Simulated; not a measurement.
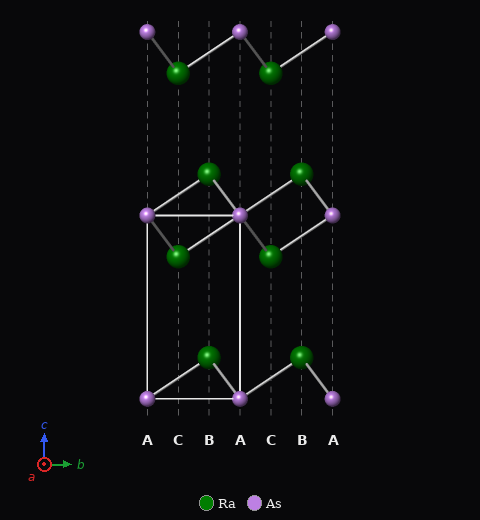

The picture looks along a close-packed row of the hexagonal mesh; c points upwards. The dashed lines mark the three columns A (0, 0), B (1/3, 2/3) and C (2/3, 1/3). The sequence starts with the first layer at or above the cell's origin.

System Ra₂As (space group P-3m1, No. 164); source of the atomic positions: coordinates from a relaxation at fixed volume with DFT LDA, scalar-relativistic, plane waves, PAW; the starting structure was generated, so it need not be a known form of this composition.

Q: Read off the stacking sequence over one period.

A: As(A) – Ra(B) – Ra(C) (three layers in 8.03 Å).

Time and hardware: the LDA fixed-volume relaxation behind this (3 atoms in its input) took 41 s (wall time) on 4 threads (processor not recorded). The program was a development build.
